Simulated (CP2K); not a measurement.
**SiH3TeF (SMILES F[SiH2][TeH]): PM3**

Aim: the vertical ionisation energy of SiH3TeF at PM3, from 2 runs. 

Program for the calculation: CP2K 2026.2.

2 further runs of the same task are left out: 2 that didn't finish.

### 1 Starting point

The species is SiH3TeF (6 atoms), meant as a singlet with charge 0. SMILES: `F[SiH2][TeH]`. Geometry: a GFN2-xTB relaxation, a rough one for these elements and not checked as a minimum. This is one conformer, not always the lowest.

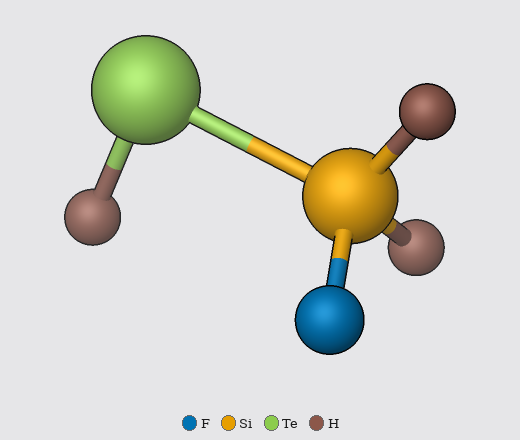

The structure, seen from a chosen angle (fluorine blue, silicon amber, tellurium green, hydrogen brown).

### 2 Energy and forces at PM3

Contents of molecule.xyz:

```xyz
6

F     -1.736620     0.086830     0.213850
Si    -0.317720    -0.102630    -0.531360
Te     1.468540    -0.671230     1.082310
H     -0.519550    -1.230000    -1.417390
H     -0.152870     1.163160    -1.219480
H      1.258220     0.753880     1.872070
```

Contents of gas.inp:

```
&GLOBAL
  PROJECT_NAME gas
  RUN_TYPE ENERGY_FORCE
  PRINT_LEVEL MEDIUM
&END GLOBAL

&FORCE_EVAL
  METHOD QS
  &DFT
    # Quickstep
    &QS
      METHOD PM3
      EPS_DEFAULT 1.0E-10
      &SE
        &COULOMB
          CUTOFF [angstrom] 50
          RC_RANGE [angstrom] 0
        &END COULOMB
        &EXCHANGE
          CUTOFF [angstrom] 50
          RC_RANGE [angstrom] 0
        &END EXCHANGE
      &END SE
    &END QS
    # isolated system
    &POISSON
      PERIODIC NONE
      POISSON_SOLVER ANALYTIC
    &END POISSON
    # SCF settings
    &SCF
      SCF_GUESS ATOMIC
      EPS_SCF 1.0E-07
      MAX_SCF 30
      &OT
        MINIMIZER DIIS
        PRECONDITIONER FULL_ALL
      &END OT
      &OUTER_SCF
        EPS_SCF 1.0E-07
        MAX_SCF 10
      &END OUTER_SCF
    &END SCF
    # extra output
    &PRINT
      &MOMENTS
        PERIODIC F
        REFERENCE COM
        MAX_MOMENT 1
      &END MOMENTS
      &MO_CUBES
        NLUMO 1
        NHOMO -1
        WRITE_CUBE F
      &END MO_CUBES
      &HIRSHFELD OFF
      &END HIRSHFELD
    &END PRINT
  &END DFT
  # atoms, cell and kinds
  &SUBSYS
    # vacuum box
    &CELL
      ABC 19.2 18.4 19.3
      PERIODIC NONE
    &END CELL
    &TOPOLOGY
      COORD_FILE_NAME molecule.xyz
      COORD_FILE_FORMAT XYZ
      &CENTER_COORDINATES
      &END CENTER_COORDINATES
    &END TOPOLOGY
  &END SUBSYS
  &PRINT
    &FORCES ON
    &END FORCES
  &END PRINT
&END FORCE_EVAL
```

Run with:

```bash
$ OMP_NUM_THREADS=1 cp2k.psmp -i gas.inp -o gas.out
```

What it wrote:

```text
CP2K| version string:                                       CP2K version 2026.2
 CP2K| Input file name                                                   gas.inp

 GLOBAL| Basis set file name                                           BASIS_SET
 GLOBAL| Potential file name                                           POTENTIAL
 GLOBAL| Coordinate file name                                       molecule.xyz
 GLOBAL| Method name                                                        CP2K
 GLOBAL| Project name                                                        gas
 GLOBAL| Run type                                                   ENERGY_FORCE
 GLOBAL| FFT library                                                       FFTW3
 GLOBAL| Diagonalization library                                       ScaLAPACK
 GLOBAL| Global print level                                               MEDIUM
 GLOBAL| Total number of message passing processes                             1
 GLOBAL| Number of threads for this process                                    1
 GLOBAL| CPU model name                           Intel(R) Xeon(R) CPU @ 2.60GHz

 CELL| Volume [angstrom^3]:                                          6818.304000
 CELL| Vector a [angstrom]:      19.200     0.000     0.000   |a| =    19.200000
 CELL| Vector b [angstrom]:       0.000    18.400     0.000   |b| =    18.400000
 CELL| Vector c [angstrom]:       0.000     0.000    19.300   |c| =    19.300000
 CELL| Angle (b,c), alpha [degree]:                                    90.000000
 CELL| Angle (a,c), beta  [degree]:                                    90.000000
 CELL| Angle (a,b), gamma [degree]:                                    90.000000
 CELL| Numerically orthorhombic:                                             YES
 CELL| Periodicity                                                          NONE

 GENERATE|  Preliminary Number of Bonds generated:                             0
 GENERATE|  Achieved consistency in connectivity generation.

                                   2008 - 2015

 SEMIEMPIRICAL|                             Coulomb Integral cutoff/taper values
 SEMIEMPIRICAL| Cutoff [a.u.]                                             94.486
 SEMIEMPIRICAL| Taper  [a.u.]                                             94.486
 SEMIEMPIRICAL| Range  [a.u.]                                              0.000

 SEMIEMPIRICAL|                            Exchange Integral cutoff/taper values
 SEMIEMPIRICAL| Cutoff [a.u.]                                             94.486
 SEMIEMPIRICAL| Taper  [a.u.]                                             94.486
 SEMIEMPIRICAL| Range  [a.u.]                                              0.000

 ATOMIC KIND INFORMATION

  1. Atomic kind: F                                     Number of atoms:       1

     Orbital Basis Set                                           Fluorine_STO-6G

       Number of orbital shell sets:                                           2
       Number of orbital shells:                                               2
       Number of primitive Cartesian functions:                               12
       Number of Cartesian basis functions:                                    4
       Number of spherical basis functions:                                    4
       Norm type:                                                              2

     AE Potential information for                                       Fluorine
       Gaussian exponent of the core charge distribution:               3.858025
       Electronic configuration (s p d ...):                       2   5   0   0

  2. Atomic kind: Si                                    Number of atoms:       1

     Orbital Basis Set                                            Silicon_STO-6G

       Number of orbital shell sets:                                           2
       Number of orbital shells:                                               2
       Number of primitive Cartesian functions:                               12
       Number of Cartesian basis functions:                                    4
       Number of spherical basis functions:                                    4
       Norm type:                                                              2

     AE Potential information for                                        Silicon
       Gaussian exponent of the core charge distribution:               1.623245
       Electronic configuration (s p d ...):                       2   2   0   0

  3. Atomic kind: Te                                    Number of atoms:       1

     Orbital Basis Set                                          Tellurium_STO-6G

       Number of orbital shell sets:                                           2
       Number of orbital shells:                                               2
       Number of primitive Cartesian functions:                               12
       Number of Cartesian basis functions:                                    4
       Number of spherical basis functions:                                    4
       Norm type:                                                              2

     AE Potential information for                                      Tellurium
       Gaussian exponent of the core charge distribution:               1.081315
       Electronic configuration (s p d ...):                       2   4   0   0

  4. Atomic kind: H                                     Number of atoms:       3

     Orbital Basis Set                                           Hydrogen_STO-6G

       Number of orbital shell sets:                                           1
       Number of orbital shells:                                               1
       Number of primitive Cartesian functions:                                6
       Number of Cartesian basis functions:                                    1
       Number of spherical basis functions:                                    1
       Norm type:                                                              2

     AE Potential information for                                       Hydrogen
       Gaussian exponent of the core charge distribution:              12.500000
       Electronic configuration (s p d ...):                       1   0   0   0

 MOLECULE KIND INFORMATION

 All atoms are their own molecule, skipping detailed information

 TOTAL NUMBERS AND MAXIMUM NUMBERS

  Total number of            - Atomic kinds:                                   4
                             - Atoms:                                          6
                             - Shell sets:                                     9
                             - Shells:                                         9
                             - Primitive Cartesian functions:                 54
                             - Cartesian basis functions:                     15
                             - Spherical basis functions:                     15

  Maximum angular momentum of the orbital basis functions:                     1

 MODULE QUICKSTEP: ATOMIC COORDINATES IN ANGSTROM

   Atom Kind Element         X             Y             Z       Z(eff)     Mass
      1    1 F     9      7.997420      9.320250      9.636510   7.0000  18.9984
      2    2 Si   14      9.416320      9.130790      8.891300   4.0000  28.0855
      3    3 Te   52     11.202580      8.562190     10.504970   6.0000 127.6000
      4    4 H     1      9.214490      8.003420      8.005270   1.0000   1.0079
      5    4 H     1      9.581170     10.396580      8.203180   1.0000   1.0079
      6    4 H     1     10.992260      9.987300     11.294730   1.0000   1.0079

 SCF PARAMETERS         Density guess:                                    ATOMIC
                        --------------------------------------------------------
                        max_scf:                                              30
                        max_scf_history:                                       0
                        max_diis:                                              4
                        --------------------------------------------------------
                        eps_scf:                                        1.00E-07
                        eps_scf_history:                                0.00E+00
                        eps_diis:                                       0.00E+00
                        eps_eigval:                                     1.00E-05
                        --------------------------------------------------------
                        level_shift [a.u.]:                             0.000000
                        --------------------------------------------------------
                        Outer loop SCF in use
                        No variables optimised in outer loop
                        eps_scf                                         1.00E-07
                        max_scf                                               10
                        No outer loop optimization
                        step_size                                       5.00E-01

 PW_GRID| Information for grid number                                          1
 PW_GRID| Cutoff [a.u.]                                                      1.0
 PW_GRID| spherical cutoff:                                                   NO
 PW_GRID|   Bounds   1             -9       8                Points:          18
 PW_GRID|   Bounds   2             -7       7                Points:          15
 PW_GRID|   Bounds   3             -9       8                Points:          18
 PW_GRID| Volume element (a.u.^3)   9.468         Volume (a.u.^3)     46012.1967
 PW_GRID| Grid span                                                    FULLSPACE

 POISSON| Solver                                                        ANALYTIC
 POISSON| Periodicity                                                       NONE

 Extrapolation method: initial_guess

 Number of electrons:                                                         20
 Number of occupied orbitals:                                                 10
 Number of molecular orbitals:                                                10

 Number of orbital functions:                                                 15
 Number of independent orbital functions:                                     15

 SCF WAVEFUNCTION OPTIMIZATION

  ----------------------------------- OT ---------------------------------------
  Minimizer      : DIIS                : direct inversion
                                         in the iterative subspace
                                         using   7 DIIS vectors
                                         safer DIIS on
  Preconditioner : FULL_ALL            : diagonalization, state selective
  Precond_solver : DEFAULT
  stepsize       :    0.15000000                  energy_gap     :    0.08000000
  eps_taylor     :   0.10000E-15                  max_taylor     :             4
  ----------------------------------- OT ---------------------------------------

  Step     Update method      Time    Convergence         Total energy    Change
  ------------------------------------------------------------------------------
     1 OT DIIS     0.15E+00    0.0     0.37865250       -24.7560536934 -2.48E+01
     2 OT DIIS     0.15E+00    0.0     0.29143459       -25.6565208001 -9.00E-01
     3 OT DIIS     0.15E+00    0.0     0.15308906       -26.3456969699 -6.89E-01
[... 26 lines of this table left out ...]
    30 OT DIIS     0.15E+00    0.0     0.00002127       -26.8119530746 -2.29E-08

  Leaving inner SCF loop after reaching    30 steps.

  Core-core repulsion energy [eV]:                            704.83641871586633
  Core Hamiltonian energy [eV]:                             -1215.59777917142219
  Two-electron integral energy [eV]:                         -437.65797320096613
  Electronic energy [eV]:                                   -1434.42676577190514

  Total energy [eV]:                                         -729.59034705603892

  Atomic reference energy [eV]:                               726.95550312828004
  Heat of formation [kcal/mol]:                               -60.76094923975004

  outer SCF iter =    1 RMS gradient =   0.21E-04 energy =        -26.8119530746

  ----------------------------------- OT ---------------------------------------
  Minimizer      : DIIS                : direct inversion
                                         in the iterative subspace
                                         using   7 DIIS vectors
                                         safer DIIS on
  Preconditioner : FULL_ALL            : diagonalization, state selective
  Precond_solver : DEFAULT
  stepsize       :    0.15000000                  energy_gap     :    0.08000000
  eps_taylor     :   0.10000E-15                  max_taylor     :             4
  ----------------------------------- OT ---------------------------------------

  Step     Update method      Time    Convergence         Total energy    Change
  ------------------------------------------------------------------------------
     1 OT DIIS     0.15E+00    0.0     0.00002818       -26.8119530894 -1.48E-08
     2 OT DIIS     0.15E+00    0.0     0.00001816       -26.8119531040 -1.47E-08
     3 OT DIIS     0.15E+00    0.0     0.00000415       -26.8119531148 -1.08E-08
     4 OT DIIS     0.15E+00    0.0     0.00000144       -26.8119531156 -7.72E-10
     5 OT DIIS     0.15E+00    0.0     0.00000065       -26.8119531157 -1.16E-10
     6 OT DIIS     0.15E+00    0.0     0.00000027       -26.8119531157 -2.79E-11
     7 OT DIIS     0.15E+00    0.0     0.00000008       -26.8119531157 -4.26E-12

  *** SCF run converged in     7 steps ***

  Core-core repulsion energy [eV]:                            704.83641871586633
  Core Hamiltonian energy [eV]:                             -1215.59808014491318
  Two-electron integral energy [eV]:                         -437.65737349345659
  Electronic energy [eV]:                                   -1434.42676689164159

  Total energy [eV]:                                         -729.59034817577526

  Atomic reference energy [eV]:                               726.95550312828004
  Heat of formation [kcal/mol]:                               -60.76097506148536

  outer SCF iter =    2 RMS gradient =   0.78E-07 energy =        -26.8119531157
  outer SCF loop converged in   2 iterations or   37 steps

 POPULATION ANALYSIS

  # Atom   Element   Kind        Atomic population                    Net charge
       1      F         1                 7.286713                     -0.286713
       2      Si        2                 3.314714                      0.685286
       3      Te        3                 6.028451                     -0.028451
       4      H         4                 1.142700                     -0.142700
       5      H         4                 1.141854                     -0.141854
       6      H         4                 1.085567                     -0.085567
 # Total charge                          20.000000                     -0.000000

 SE_DIPOLE| Dipole type                                             non-periodic
 SE_DIPOLE| Moment [a.u.]          -0.26634191       0.11415632       0.46090772
 SE_DIPOLE| Moment [Debye]         -0.67697355       0.29015641       1.17151046
 SE_DIPOLE| Derivative [a.u.]       0.00000000       0.00000000       0.00000000

 *** WARNING in qs_scf_post_se.F:140 :: Printing of MO cube files not ***
 *** implemented for Semi-Empirical method.                           ***

 ENERGY| Total FORCE_EVAL ( QS ) energy [hartree]            -26.811953115717582

 FORCES| Atomic forces [hartree/bohr]
 FORCES|   Atom     x               y               z               |f|
 FORCES|      1  3.55228218E-03 -2.14129022E-03  3.12572384E-03   5.19364823E-03
 FORCES|      2 -5.05207349E-02  1.35988300E-02 -8.19977754E-03   5.29576168E-02
 FORCES|      3  3.34206169E-02 -2.04859903E-02  2.05443393E-02   4.42570143E-02
 FORCES|      4  5.86253892E-03 -9.09284999E-03 -1.03941383E-02   1.50029129E-02
 FORCES|      5  9.53054761E-03  8.00394121E-03 -9.94194721E-03   1.59291157E-02
 FORCES|      6 -1.84525078E-03  1.01173593E-02  4.86579996E-03   1.13772545E-02
 FORCES| Sum    -3.26128013E-16 -9.36750677E-17 -1.11022302E-16
 FORCES| Total atomic force                                       3.57016038E-16

 MEMORY| Estimated peak process memory [MiB]                                 188

 -------------------------------------------------------------------------------
 ----                             MULTIGRID INFO                            ----
 -------------------------------------------------------------------------------
 total grid count     :          1806              cutoff [a.u.]            1.00

 -------------------------------------------------------------------------------
 -                                                                             -
 -                                T I M I N G                                  -
 -                                                                             -
 -------------------------------------------------------------------------------
 SUBROUTINE                       CALLS  ASD         SELF TIME        TOTAL TIME
                                MAXIMUM       AVERAGE  MAXIMUM  AVERAGE  MAXIMUM
 CP2K                                 1  1.0    0.004    0.004    0.304    0.304
 qs_forces                            1  2.0    0.000    0.000    0.294    0.294
 qs_energies                          1  3.0    0.000    0.000    0.293    0.293
 scf_env_do_scf                       1  4.0    0.000    0.000    0.290    0.290
 scf_env_do_scf_inner_loop           37  5.0    0.002    0.002    0.279    0.279
 qs_scf_new_mos                      37  6.0    0.000    0.000    0.255    0.255
 qs_scf_loop_do_ot                   37  7.0    0.000    0.000    0.255    0.255
 ot_scf_mini                         37  8.0    0.000    0.000    0.243    0.243
 dbcsr_multiply_generic             773 11.2    0.014    0.014    0.224    0.224
 ot_mini                             37  9.0    0.000    0.000    0.164    0.164
 qs_ot_get_derivative                37 10.0    0.000    0.000    0.130    0.130
 make_m2s                          1546 12.2    0.007    0.007    0.110    0.110
 qs_ot_get_derivative_diag           29 11.0    0.000    0.000    0.086    0.086
 make_images                       1546 13.2    0.016    0.016    0.069    0.069
 qs_ot_get_p                         39  8.9    0.000    0.000    0.057    0.057
 -------------------------------------------------------------------------------

 -------------------------------------------------------------------------------
```

It took 1.2 s on 1 thread of Intel Xeon at 2.60GHz (Ice Lake), shared host; peak memory 0.19 GiB.

[end of part 1 of 2]
